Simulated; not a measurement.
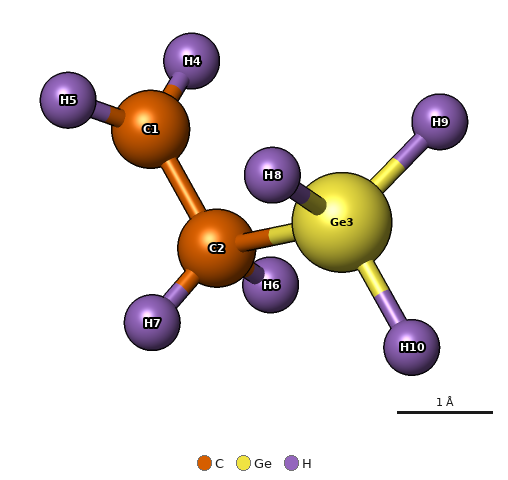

**Figure 1.** The structure as given in the input (ball-and-stick view, seen at a tilt; atoms are numbered from 1 in the order of the input). Sticks mark near contacts.

## What a change does: single-point calculation on C₂H₇Ge

System: C₂H₇Ge, multiplicity 2, SMILES [CH2][CH2][GeH3].
Method of run 1: UKS PBE0-D4/def2-TZVPP.

The geometry comes from this level: PBE0-D4/def2-TZVP. Text and figures count atoms from 1; the logs count them from 0 in places.

## Input, run 1
```yaml
crystal:
  periodic: [false, false, false]
  atoms:
    - {symbol: C, position_ang: [-0.793096, 0.468915, -1.252528]}
    - {symbol: C, position_ang: [-0.794349, 0.077521, 0.159237]}
    - {symbol: Ge, position_ang: [1.044096, -0.380569, 0.763931]}
    - {symbol: H, position_ang: [-0.851925, -0.277771, -2.033989]}
    - {symbol: H, position_ang: [-0.566475, 1.486307, -1.544541]}
    - {symbol: H, position_ang: [-1.406329, -0.808191, 0.348400]}
    - {symbol: H, position_ang: [-1.138895, 0.879983, 0.816688]}
    - {symbol: H, position_ang: [1.960261, 0.841154, 0.578081]}
    - {symbol: H, position_ang: [1.583857, -1.545609, -0.083297]}
    - {symbol: H, position_ang: [1.045856, -0.792841, 2.251020]}
basis:
  gaussian: {orbitals: def2-TZVPP}
magnetization: {spin_polarized: true, initial_magnetization: 1}
hamiltonian: {xc: pbe0, dispersion: d4}
output: {orbitals: {seedname: orbitals}}
```

Hardware: 4 CPU threads, shared host.

## Output (run 1)
```
Functional definition: PBE0
  parameter a = 0.25
  parameter kappa = 0.804
  parameter beta = 0.06672455060314922
  exchange = (1 - a)*pbe_x(kappa = kappa, mu = beta*pi^2/3) + a*exact_x
  correlation = pbe_c(beta = beta)
1174 factors; their error is unknown
mean field evaluation 1: about -58688.9870 eV, gradient 3.7e1 eV
mean field evaluation 2: about -58684.1580 eV, gradient 4.7e1 eV
mean field evaluation 4: about -58695.2652 eV, gradient 9.7e-1 eV
mean field evaluation 8: about -58695.2713 eV, gradient 3.8e-2 eV
mean field evaluation 16: about -58695.5356 eV, gradient 1.5e-4 eV
mean field -58695.53558009 eV, -2157.0211473054 hartree, gradient 6.8e-5 eV, S^2 0.755520; 0 other end points of the search recorded, 0 dependent functions left out
reference -58695.53561094 eV, -2157.0211484391 hartree; 26, 25 occupied and 182, 183 virtual orbitals, 1174 factors
Total energy: -58695.67262994 eV, -2157.0261837946 hartree
```

Run 2 used a changed input.

## The two runs side by side

```csv
quantity,run 1,run 2
outcome,converged,converged
total energy (hartree),−2157.026184,−2157.075927
HOMO (eV),−5.56,−5.57
LUMO (eV),−1.32,−1.38
⟨S²⟩,0.756,0.756
basis functions,208,413
wall time (shared host),4 s,14 s
```

What was changed in the input?

The change (lines with − go, lines with + come):
```diff
-  gaussian: {orbitals: def2-TZVPP}
+  gaussian: {orbitals: "def2-QZVPP.json"}
```

The total energy of run 2 is 31.2 kcal/mol lower, which measures the change of settings and not a stability. The LUMO goes from −1.32 to −1.38 eV. The basis functions go from 208 to 413.

## Output (run 2)
```
Functional definition: PBE0
  parameter a = 0.25
  parameter kappa = 0.804
  parameter beta = 0.06672455060314922
  exchange = (1 - a)*pbe_x(kappa = kappa, mu = beta*pi^2/3) + a*exact_x
  correlation = pbe_c(beta = beta)
1344 factors; their error is unknown
mean field evaluation 1: about -58689.7732 eV, gradient 3.9e1 eV
mean field evaluation 2: about -58683.8137 eV, gradient 5.0e1 eV
mean field evaluation 4: about -58696.7415 eV, gradient 1.5e0 eV
mean field evaluation 8: about -58696.7484 eV, gradient 5.1e-2 eV
mean field evaluation 16: about -58696.8892 eV, gradient 7.7e-5 eV
mean field -58696.88915899 eV, -2157.0708904126 hartree, gradient 6.7e-6 eV, S^2 0.755589; 0 other end points of the search recorded, 0 dependent functions left out
reference -58696.88920151 eV, -2157.0708919751 hartree; 26, 25 occupied and 387, 388 virtual orbitals, 1344 factors
Total energy: -58697.02622052 eV, -2157.0759273306 hartree
```
